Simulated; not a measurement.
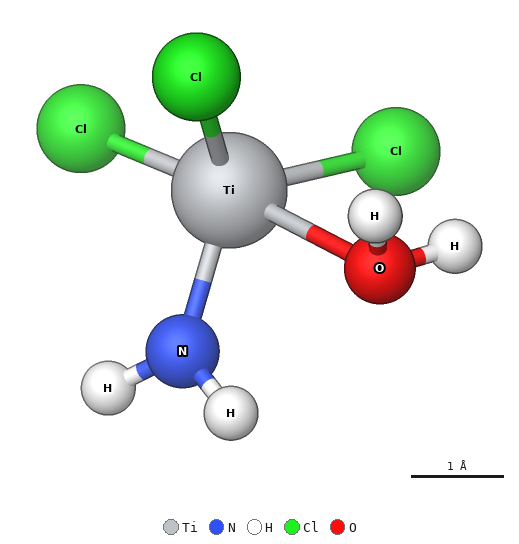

**Figure 1.** The structure as given in the input (ball-and-stick view, seen at a tilt). Sticks mark near contacts. Bond lengths as drawn: Cl–Ti 2.18 to 2.25 Å, H–N 1.02 Å, H–O 0.97 Å, N–Ti 1.83 Å and O–Ti 2.30 Å.

## TiNH4Cl3O: nudged elastic band

- system: TiNH4Cl3O
- method: RKS PBE0/def2-SVP

It belongs to a series of runs on one base structure; here: band between the two ends.

**Input**
```yaml
crystal:
  periodic: [false, false, false]
  atoms:
    - { symbol: Ti, position_ang: [-0.058701, -0.108765, 0.321097] }
    - { symbol: "N", position_ang: [-0.063325, 0.323484, 2.096525] }
    - { symbol: H, position_ang: [-0.469122, 1.168706, 2.488181] }
    - { symbol: H, position_ang: [0.353998, -0.288246, 2.793649] }
    - { symbol: Cl, position_ang: [1.922617, 0.06487, -0.720672] }
    - { symbol: Cl, position_ang: [-1.098633, 1.672789, -0.393333] }
    - { symbol: Cl, position_ang: [-1.470055, -1.74301, -0.294285] }
    - { symbol: O, position_ang: [1.02213, -1.928407, 1.220279] }
    - { symbol: H, position_ang: [1.856574, -1.953746, 0.727534] }
    - { symbol: H, position_ang: [0.493517, -2.675874, 0.901425] }
basis:
  gaussian: { orbitals: def2-SVP }
hamiltonian:
  xc: pbe0
neb:
  order_check: false
  images: 5
  f_tol: 0.03
  max_iterations: 60
  final_atoms:
    - { symbol: Ti, position_ang: [0.04115588, -0.62120041, 0.07775724] }
    - { symbol: "N", position_ang: [0.62728596, 0.12334665, 2.13337358] }
    - { symbol: H, position_ang: [-0.10704484, -0.0987983, 2.80656887] }
    - { symbol: H, position_ang: [0.77889583, 1.13202763, 2.14826842] }
    - { symbol: Cl, position_ang: [2.03178077, 0.20668579, -0.47391309] }
    - { symbol: Cl, position_ang: [-1.69724079, 0.72730035, 0.41013233] }
    - { symbol: Cl, position_ang: [-0.53377051, -1.47888671, -1.88223276] }
    - { symbol: O, position_ang: [0.04091363, -2.15314724, 0.97290521] }
    - { symbol: H, position_ang: [-0.18236549, -2.97283906, 0.51328949] }
    - { symbol: H, position_ang: [1.48938956, -0.33268769, 2.43425072] }
  initial_path:
    images:
      - { positions_ang: [[-0.058701, -0.108765, 0.321097], [-0.063325, 0.323484, 2.096525], [-0.469122, 1.168706, 2.488181], [0.353998, -0.288246, 2.793649], [1.922617, 0.06487, -0.720672], [-1.098633, 1.672789, -0.393333], [-1.470055, -1.74301, -0.294285], [1.02213, -1.928407, 1.220279], [1.856574, -1.953746, 0.727534], [0.493517, -2.675874, 0.901425]] }
      - { positions_ang: [[-0.05004055, -0.08245101, 0.21145598], [-0.02086615, 0.2334375, 2.19728122], [-0.57701868, 0.71506365, 2.64961371], [0.55715814, -0.08033402, 2.8236398], [2.00462301, 0.01804886, -0.77547141], [-1.12123125, 1.74348667, -0.53512724], [-1.37774893, -1.82216704, -0.42421107], [1.06174528, -1.87682729, 1.04892794], [1.42635192, -2.17028472, 0.70949042], [0.58602723, -2.1461716, 1.23480066]] }
      - { positions_ang: [[-0.0413801, -0.05613702, 0.10181495], [0.0215927, 0.14339099, 2.29803743], [-0.68491537, 0.2614213, 2.81104642], [0.76031828, 0.12757795, 2.8536306], [2.08662901, -0.02877228, -0.83027083], [-1.14382951, 1.81418435, -0.67692147], [-1.28544286, -1.90132408, -0.55413714], [1.10136055, -1.82524757, 0.87757687], [0.99612984, -2.38682343, 0.69144685], [0.67853745, -1.6164692, 1.56817632]] }
      - { positions_ang: [[-0.03271965, -0.02982304, -0.00782607], [0.06405155, 0.05334449, 2.39879365], [-0.79281205, -0.19222104, 2.97247913], [0.96347841, 0.33548993, 2.88362141], [2.16863502, -0.07559342, -0.88507024], [-1.16642776, 1.88488202, -0.81871571], [-1.19313679, -1.98048111, -0.68406321], [1.14097583, -1.77366786, 0.70622581], [0.56590777, -2.60336215, 0.67340327], [0.77104768, -1.08676681, 1.90155197]] }
      - { positions_ang: [[-0.00809447, -0.22694883, 0.0207017], [0.25179635, 0.07667854, 2.31032029], [-0.56422298, -0.16108013, 2.91717571], [0.90195089, 0.6010025, 2.63850375], [2.12301694, 0.01849965, -0.74801786], [-1.34336544, 1.49902146, -0.4090997], [-0.97334803, -1.81328298, -1.08345306], [0.77428843, -1.90016099, 0.79511894], [0.31648335, -2.72652112, 0.62003201], [1.01049497, -0.8354071, 2.07911822]] }
      - { positions_ang: [[0.0165307, -0.42407462, 0.04922947], [0.43954116, 0.1000126, 2.22184694], [-0.33563391, -0.12993922, 2.86187229], [0.84042336, 0.86651506, 2.39338608], [2.07739885, 0.11259272, -0.61096548], [-1.52030311, 1.11316091, 0.00051631], [-0.75355927, -1.64608484, -1.48284291], [0.40760103, -2.02665412, 0.88401208], [0.06705893, -2.84968009, 0.56666075], [1.24994226, -0.5840474, 2.25668447]] }
      - { positions_ang: [[0.04115588, -0.62120041, 0.07775724], [0.62728596, 0.12334665, 2.13337358], [-0.10704484, -0.0987983, 2.80656887], [0.77889583, 1.13202763, 2.14826842], [2.03178077, 0.20668579, -0.47391309], [-1.69724079, 0.72730035, 0.41013233], [-0.53377051, -1.47888671, -1.88223276], [0.04091363, -2.15314724, 0.97290521], [-0.18236549, -2.97283906, 0.51328949], [1.48938956, -0.33268769, 2.43425072]] }
```

Command:
```bash
dft run input.yaml --threads 4 --pin off --max-ram 5120MiB --backend cpu --events-out ev --progress --plain --runs-dir out
```

**Log**
```
Engine: dft, aarch64-unknown-linux-gnu
Functional definition: PBE0
  parameter a = 0.25
  parameter kappa = 0.804
  parameter beta = 0.06672455060314922
  exchange = (1 - a)*pbe_x(kappa = kappa, mu = beta*pi^2/3) + a*exact_x
  correlation = pbe_c(beta = beta)
1437 factors; integrals over basis functions are off by at most 3.8e-4 eV
mean field evaluation 1: about -64242.5339 eV, gradient 7.2e1 eV
mean field evaluation 2: about -64074.9711 eV, gradient 3.1e2 eV
mean field evaluation 4: about -64248.8382 eV, gradient 4.4e1 eV
mean field evaluation 8: about -64253.2047 eV, gradient 1.8e-1 eV
mean field evaluation 16: about -64253.2596 eV, gradient 1.5e-4 eV
mean field -64253.25964303 eV, -2361.2637394577 hartree, gradient 5.1e-5 eV, S^2 0.000000; 0 other end points of the search recorded, 0 dependent functions left out
the calculation of the forces begins
reference -64253.25971920 eV, -2361.2637422571 hartree; 46, 46 occupied and 87, 87 virtual orbitals, 1437 factors
1438 factors; integrals over basis functions are off by at most 1.0e-3 eV
mean field evaluation 32: about -64254.0517 eV, gradient 1.3e-3 eV
mean field -64254.05165797 eV, -2361.2928454699 hartree, gradient 4.6e-5 eV, S^2 0.000000; 0 other end points of the search recorded, 0 dependent functions left out
[... from here on the field's lines of each further geometry are left out, up to the last ...]
NEB iter   1: max|band force component| = 9.523e1 eV/Å  barrier→ = 24.6600 eV  barrier← = 25.4520 eV  Δτ_max = 0.2000 Å  (232 SCF iters)
NEB iter   2: max|band force component| = 2.113e1 eV/Å  barrier→ = 3.4862 eV  barrier← = 4.2782 eV  Δτ_max = 0.2000 Å  (204 SCF iters)
NEB iter   3: max|band force component| = 1.276e1 eV/Å  barrier→ = 1.6077 eV  barrier← = 2.3997 eV  Δτ_max = 0.2000 Å  (191 SCF iters)
NEB iter   4: max|band force component| = 2.671e0 eV/Å  barrier→ = 0.7525 eV  barrier← = 1.5445 eV  Δτ_max = 0.2000 Å  (181 SCF iters)
NEB iter   5: max|band force component| = 1.176e0 eV/Å  barrier→ = 0.6128 eV  barrier← = 1.4048 eV  Δτ_max = 0.1994 Å  (175 SCF iters)
NEB iter   6: max|band force component| = 6.942e-1 eV/Å  barrier→ = 0.4922 eV  barrier← = 1.2842 eV  Δτ_max = 0.1068 Å  (182 SCF iters)
NEB iter   7: max|band force component| = 9.536e-1 eV/Å  barrier→ = 0.4003 eV  barrier← = 1.1923 eV  Δτ_max = 0.0545 Å  (174 SCF iters)
NEB iter   8: max|band force component| = 8.548e-1 eV/Å  barrier→ = 0.3044 eV  barrier← = 1.0964 eV  Δτ_max = 0.0549 Å  (175 SCF iters)
NEB iter   9: max|band force component| = 7.068e-1 eV/Å  barrier→ = 0.2782 eV  barrier← = 1.0702 eV  Δτ_max = 0.0546 Å  (177 SCF iters)
NEB iter  10: max|band force component| = 4.606e-1 eV/Å  barrier→ = 0.2751 eV  barrier← = 1.0671 eV  CI = image 2  Δτ_max = 0.1106 Å  (176 SCF iters)
NEB iter  11: max|band force component| = 5.866e-1 eV/Å  barrier→ = 0.3160 eV  barrier← = 1.1080 eV  CI = image 2  Δτ_max = 0.0552 Å  (174 SCF iters)
NEB iter  12: max|band force component| = 5.999e-1 eV/Å  barrier→ = 0.3367 eV  barrier← = 1.1288 eV  CI = image 2  Δτ_max = 0.1101 Å  (171 SCF iters)
NEB iter  13: max|band force component| = 6.546e-1 eV/Å  barrier→ = 0.3960 eV  barrier← = 1.1880 eV  CI = image 2  Δτ_max = 0.1069 Å  (174 SCF iters)
NEB iter  14: max|band force component| = 6.217e-1 eV/Å  barrier→ = 0.4661 eV  barrier← = 1.2582 eV  CI = image 2  Δτ_max = 0.1080 Å  (175 SCF iters)
NEB iter  15: max|band force component| = 5.870e-1 eV/Å  barrier→ = 0.5147 eV  barrier← = 1.3067 eV  CI = image 2  Δτ_max = 0.1933 Å  (177 SCF iters)
NEB iter  16: max|band force component| = 4.877e-1 eV/Å  barrier→ = 0.5780 eV  barrier← = 1.3701 eV  CI = image 2  Δτ_max = 0.1982 Å  (174 SCF iters)
NEB iter  17: max|band force component| = 7.238e-1 eV/Å  barrier→ = 0.6256 eV  barrier← = 1.4176 eV  CI = image 2  Δτ_max = 0.1009 Å  (173 SCF iters)
NEB iter  18: max|band force component| = 4.395e-1 eV/Å  barrier→ = 0.6329 eV  barrier← = 1.4249 eV  CI = image 2  Δτ_max = 0.0800 Å  (174 SCF iters)
NEB iter  19: max|band force component| = 3.907e-1 eV/Å  barrier→ = 0.6376 eV  barrier← = 1.4296 eV  CI = image 2  Δτ_max = 0.0613 Å  (173 SCF iters)
NEB iter  20: max|band force component| = 1.497e-1 eV/Å  barrier→ = 0.6219 eV  barrier← = 1.4140 eV  CI = image 2  Δτ_max = 0.1006 Å  (169 SCF iters)
NEB iter  21: max|band force component| = 1.015e-1 eV/Å  barrier→ = 0.6125 eV  barrier← = 1.4045 eV  CI = image 2  Δτ_max = 0.0517 Å  (176 SCF iters)
NEB iter  22: max|band force component| = 8.789e-2 eV/Å  barrier→ = 0.6099 eV  barrier← = 1.4019 eV  CI = image 2  Δτ_max = 0.0899 Å  (177 SCF iters)
NEB iter  23: max|band force component| = 1.047e-1 eV/Å  barrier→ = 0.6104 eV  barrier← = 1.4024 eV  CI = image 2  Δτ_max = 0.0443 Å  (177 SCF iters)
NEB iter  24: max|band force component| = 4.773e-2 eV/Å  barrier→ = 0.6073 eV  barrier← = 1.3993 eV  CI = image 2  Δτ_max = 0.0335 Å  (172 SCF iters)
the calculation of the forces begins
reference -64254.02515668 eV, -2361.2918715654 hartree; 46, 46 occupied and 87, 87 virtual orbitals, 1439 factors
1438 factors; integrals over basis functions are off by at most 9.6e-4 eV
mean field -64252.65214401 eV, -2361.2414142805 hartree, gradient 2.6e-5 eV, S^2 0.000000; 1 other end points of the search recorded, 0 dependent functions left out
the calculation of the forces begins
reference -64252.65222266 eV, -2361.2414171710 hartree; 46, 46 occupied and 87, 87 virtual orbitals, 1438 factors
NEB iter  25: max|band force component| = 2.731e-2 eV/Å  barrier→ = 0.6075 eV  barrier← = 1.3995 eV  CI = image 2  Δτ_max = 0.0000 Å  (330 SCF iters)
```

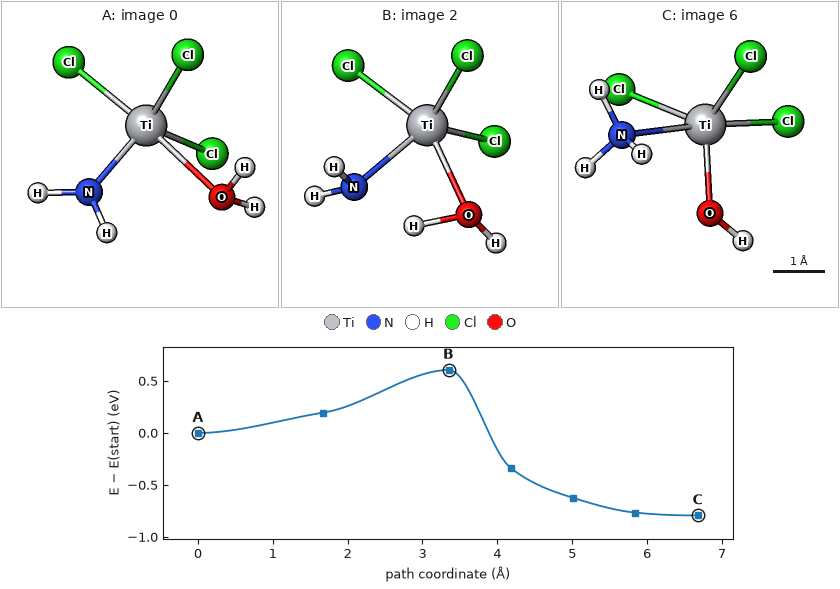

**Figure 2.** Images of the last band (counted from 0; ball-and-stick, seen at a tilt) above the energy along the path; the line is a cubic interpolation that uses the forces. The highest image is number 2, 0.607 eV above the start and 1.400 eV above the end (the climbing image); the end lies 0.792 eV below the start. The path is 6.67 Å long. The band converged in 25 iterations.

```
Total energy: -64252.65222266 eV, -2361.2414171710 hartree
Atom 0 at     0.156006    -0.278777     0.120007 Å, force    -0.016285    -0.011016     0.005439 eV/Å
Atom 1 at     0.228762    -0.058297     2.147252 Å, force    -0.003759     0.001552    -0.023308 eV/Å
Atom 2 at    -0.661106     0.219780     2.561179 Å, force     0.004011     0.012085     0.005993 eV/Å
Atom 3 at     0.921124     0.642918     2.420870 Å, force    -0.005431    -0.004580     0.009777 eV/Å
Atom 4 at     1.965546     0.447246    -0.821888 Å, force     0.002370     0.004630    -0.000338 eV/Å
Atom 5 at    -1.235662     1.425984    -0.020553 Å, force     0.002815     0.001211    -0.005267 eV/Å
Atom 6 at    -1.012758    -1.698966    -1.113910 Å, force     0.003671     0.003136    -0.001342 eV/Å
Atom 7 at     0.938888    -1.963325     1.037285 Å, force     0.006463     0.029589    -0.005627 eV/Å
Atom 8 at     0.540490    -2.826805     0.876079 Å, force    -0.010263     0.002159     0.014311 eV/Å
Atom 9 at     0.647710    -1.377958     1.934077 Å, force     0.016408    -0.038766     0.000362 eV/Å
Dipole moment:     0.052012    -0.239394     0.697624 e Å
this run last wrote the band of iteration 25 to [file]
```

**The last band as extended XYZ (Å, eV, eV/Å)**
```
10
Properties=species:S:1:pos:R:3:forces:R:3 image=0 energy=-64253.25964
Ti   -0.0587   -0.1088    0.3211    0.0169  -0.0122   0.0099
N    -0.0633    0.3235    2.0965   -0.0075   0.0014  -0.0071
H    -0.4691    1.1687    2.4882   -0.0010   0.0090   0.0044
H     0.3540   -0.2882    2.7936   -0.0024   0.0008  -0.0028
Cl    1.9226    0.0649   -0.7207   -0.0002  -0.0005  -0.0006
Cl   -1.0986    1.6728   -0.3933   -0.0041   0.0066   0.0030
Cl   -1.4701   -1.7430   -0.2943   -0.0068  -0.0027  -0.0016
O     1.0221   -1.9284    1.2203    0.0049  -0.0045  -0.0103
H     1.8566   -1.9537    0.7275    0.0025   0.0022   0.0024
H     0.4935   -2.6759    0.9014   -0.0022  -0.0001   0.0027
10
Properties=species:S:1:pos:R:3:forces:R:3 image=1 energy=-64253.06417
Ti    0.0527   -0.0805    0.2420   -0.0083   0.0127   0.0069
N    -0.0380    0.1872    2.0720   -0.0199   0.0226  -0.0057
H    -0.6912    0.8440    2.4900    0.0022   0.0549  -0.0042
H     0.7505    0.0024    2.6895   -0.0096  -0.0482   0.0174
Cl    1.9755    0.3659   -0.7221   -0.0022  -0.0117   0.0029
Cl   -1.2286    1.6097   -0.3050   -0.0001   0.0141  -0.0249
Cl   -1.1543   -1.7498   -0.6608   -0.0175  -0.0080   0.0421
O     1.1670   -1.8912    1.1236    0.0170   0.0058   0.0079
H     1.1502   -2.5783    0.4420    0.0482   0.0202  -0.0298
H     0.5053   -2.1775    1.7691   -0.0096  -0.0624  -0.0126
10
Properties=species:S:1:pos:R:3:forces:R:3 image=2 energy=-64252.65214
Ti    0.1560   -0.2788    0.1200   -0.0163  -0.0110   0.0054
N     0.2288   -0.0583    2.1473   -0.0038   0.0016  -0.0233
H    -0.6611    0.2198    2.5612    0.0040   0.0121   0.0060
H     0.9211    0.6429    2.4209   -0.0054  -0.0046   0.0098
Cl    1.9655    0.4472   -0.8219    0.0024   0.0046  -0.0003
Cl   -1.2357    1.4260   -0.0206    0.0028   0.0012  -0.0053
Cl   -1.0128   -1.6990   -1.1139    0.0037   0.0031  -0.0013
O     0.9389   -1.9633    1.0373    0.0065   0.0296  -0.0056
H     0.5405   -2.8268    0.8761   -0.0103   0.0022   0.0143
H     0.6477   -1.3780    1.9341    0.0164  -0.0388   0.0004
10
Properties=species:S:1:pos:R:3:forces:R:3 image=3 energy=-64253.59655
Ti    0.1828   -0.4880    0.0595    0.0215  -0.1476  -0.0415
N     0.2827   -0.0009    2.1820    0.0627   0.0428   0.0371
H    -0.6233    0.2443    2.5783    0.0357  -0.0021   0.0386
H     0.9640    0.7103    2.4408    0.0228   0.0451   0.0317
Cl    1.9942    0.3192   -0.8463    0.0016  -0.0694  -0.0168
Cl   -1.2094    1.2936    0.0401   -0.0013  -0.1256   0.0888
Cl   -1.0161   -1.7196   -1.3241   -0.0027  -0.0071  -0.1868
O     0.7410   -1.9970    0.9627   -0.1591  -0.0228  -0.1044
H     0.5845   -2.8794    0.6134    0.0596  -0.0484  -0.2441
H     0.5885   -0.9506    2.4341   -0.0408   0.3351   0.3975
10
Properties=species:S:1:pos:R:3:forces:R:3 image=4 energy=-64253.88305
Ti    0.1112   -0.5661    0.0594   -0.0272  -0.0249  -0.0049
N     0.4327    0.0591    2.1973    0.0351   0.0308   0.0004
H    -0.4624    0.3188    2.6119    0.0354   0.0217   0.0073
H     1.0819    0.8309    2.3424    0.0196   0.0403  -0.0265
Cl    1.9866    0.2692   -0.6964    0.0087  -0.0143   0.0510
Cl   -1.4459    1.0505    0.2077   -0.0628  -0.0764   0.0509
Cl   -0.8283   -1.6332   -1.6398    0.0704   0.0153  -0.0980
O     0.4308   -2.0974    0.9564   -0.0755  -0.0311   0.0021
H     0.3969   -2.9175    0.4482   -0.0501  -0.0107  -0.0423
H     0.7855   -0.7824    2.6534    0.0463   0.0492   0.0601
10
Properties=species:S:1:pos:R:3:forces:R:3 image=5 energy=-64254.02508
Ti    0.0531   -0.6055    0.0694   -0.0214  -0.0111   0.0071
N     0.5699    0.1140    2.1615    0.0000   0.0082   0.0002
H    -0.2898    0.2790    2.6852    0.0171  -0.0029   0.0071
H     1.1224    0.9702    2.1799    0.0004   0.0129  -0.0190
Cl    1.9931    0.2743   -0.5253    0.0116  -0.0001   0.0160
Cl   -1.6793    0.7704    0.3542   -0.0243  -0.0331   0.0119
Cl   -0.5935   -1.5344   -1.8359    0.0382   0.0156  -0.0344
O     0.1650   -2.1441    0.9616   -0.0125   0.0078  -0.0039
H     0.0543   -2.9646    0.4638   -0.0422  -0.0051   0.0095
H     1.0939   -0.6273    2.6261    0.0330   0.0078   0.0056
10
Properties=species:S:1:pos:R:3:forces:R:3 image=6 energy=-64254.05166
Ti    0.0412   -0.6212    0.0778    0.0146  -0.0070   0.0061
N     0.6273    0.1233    2.1334    0.0181   0.0073   0.0188
H    -0.1070   -0.0988    2.8066    0.0193   0.0064  -0.0162
H     0.7789    1.1320    2.1483   -0.0056  -0.0258   0.0024
Cl    2.0318    0.2067   -0.4739   -0.0045   0.0014   0.0083
Cl   -1.6972    0.7273    0.4101   -0.0084  -0.0028  -0.0130
Cl   -0.5338   -1.4789   -1.8822   -0.0107   0.0028   0.0011
O     0.0409   -2.1531    0.9729   -0.0062   0.0076  -0.0056
H    -0.1824   -2.9728    0.5133    0.0024  -0.0009   0.0008
H     1.4894   -0.3327    2.4343   -0.0190   0.0109  -0.0027
```

**Key numbers**

```tsv
quantity	value
outcome	converged
highest image above the start	0.608 eV
highest image above the end	1.399 eV
hardware	4 threads of Arm Neoverse V1, 24 GiB of memory available, shared host
wall time	7.9 min (CPU time 30 min)
peak memory	0.43 GiB
```

Whether the highest image is a saddle point, and of what order, was not checked.
